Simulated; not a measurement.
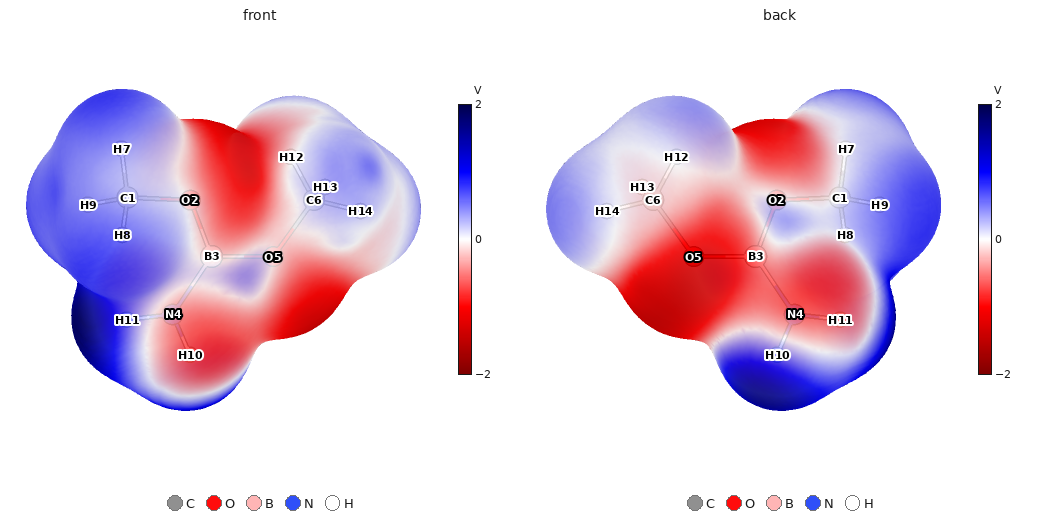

*C₂H₈BNO₂ (SMILES COB(N)OC). The electrostatic potential painted on the density surface at 0.002 e/bohr³, seen from the front and from behind; the colour scale runs from red (negative) to blue (positive).*

Geometry: PBE0-D4/def2-TZVP.

These are results of an electronic-structure code, RKS PBE0-D4/def2-TZVPP, not measurements.

Input file:

```
crystal:
  periodic: [false, false, false]
  atoms:
    - {symbol: C, position_ang: [-1.955996, 0.499190, -0.251694]}
    - {symbol: O, position_ang: [-0.637988, 0.491102, 0.229287]}
    - {symbol: B, position_ang: [0.285494, -0.397302, -0.264512]}
    - {symbol: N, position_ang: [-0.009401, -1.346264, -1.267194]}
    - {symbol: O, position_ang: [1.557817, -0.365985, 0.237757]}
    - {symbol: C, position_ang: [1.900930, 0.562016, 1.239906]}
    - {symbol: H, position_ang: [-2.506114, 1.278319, 0.277422]}
    - {symbol: H, position_ang: [-2.457337, -0.459054, -0.071510]}
    - {symbol: H, position_ang: [-1.992797, 0.720315, -1.324924]}
    - {symbol: H, position_ang: [0.693629, -1.978926, -1.602079]}
    - {symbol: H, position_ang: [-0.906258, -1.451863, -1.700762]}
    - {symbol: H, position_ang: [1.763173, 1.592104, 0.897931]}
    - {symbol: H, position_ang: [1.299699, 0.419118, 2.142715]}
    - {symbol: H, position_ang: [2.952350, 0.408032, 1.486256]}
basis:
  gaussian: {orbitals: def2-TZVPP}
hamiltonian: {xc: pbe0, dispersion: d4}
output: {orbitals: {seedname: orbitals}}
```

Command:

```sh
dft run in.yaml --threads 4 --pin off --events-out ev --progress --plain --max-ram 11315MiB
```

**Which sites attract a positive test charge, and which a negative one?**

A positive charge is drawn to the negative regions and a negative charge to the positive ones. The most negative region (about −1.4 V, or −32 kcal/mol for a unit charge) lies over O5, the most positive (about +1.9 V, or +44 kcal/mol for a unit charge) over H11. O5 is a likely acceptor of a hydrogen bond.
